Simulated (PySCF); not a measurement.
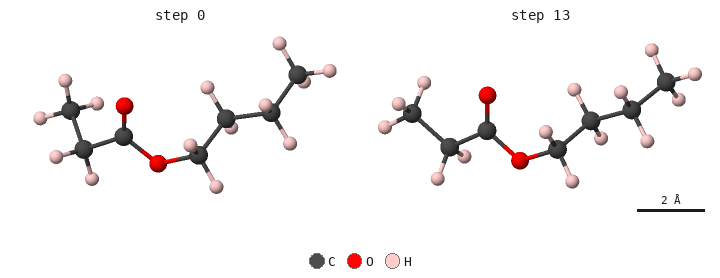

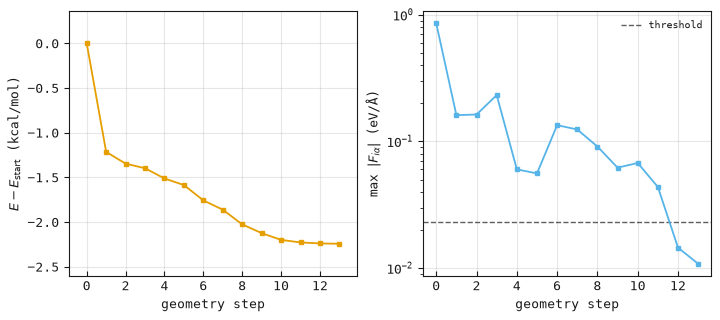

First and last geometry of a relaxation of C₇H₁₄O₂, with the history of the run. Style: ball-and-stick. Shown from a free direction.

The start comes from GFN2-xTB.

All numbers below come from PBE0-D3(BJ)/def2-SVP geometry optimisation, gas phase in PySCF. 

Did the run converge, and what did it change?

Answer. It converged. Over 13 geometry steps the energy falls by 2.24 kcal/mol. Largest force component: 0.85 eV/Å at the start, 0.011 eV/Å at the end. The atom that moves furthest after the best rigid fit is an H atom (1.31 Å). Largest moves by element: H 1.31 Å, C 0.67 Å, O 0.65 Å. Some distances before and after: C–H 1.092 → 1.104 Å, C–C 1.526 → 1.515 Å, C–C 1.513 → 1.506 Å. Among the angles between lasting bonds that change: H–C–H 109.4° → 105.0°, C–C–C 109.9° → 113.0°, C–C–H 109.5° → 111.8°. Among other motions, groups turn about C–C by about 60°.

The PBE0-D3(BJ)/def2-SVP geometry optimisation behind this (23 atoms in its input) took 5.1 min of wall time on one thread (processor not recorded).
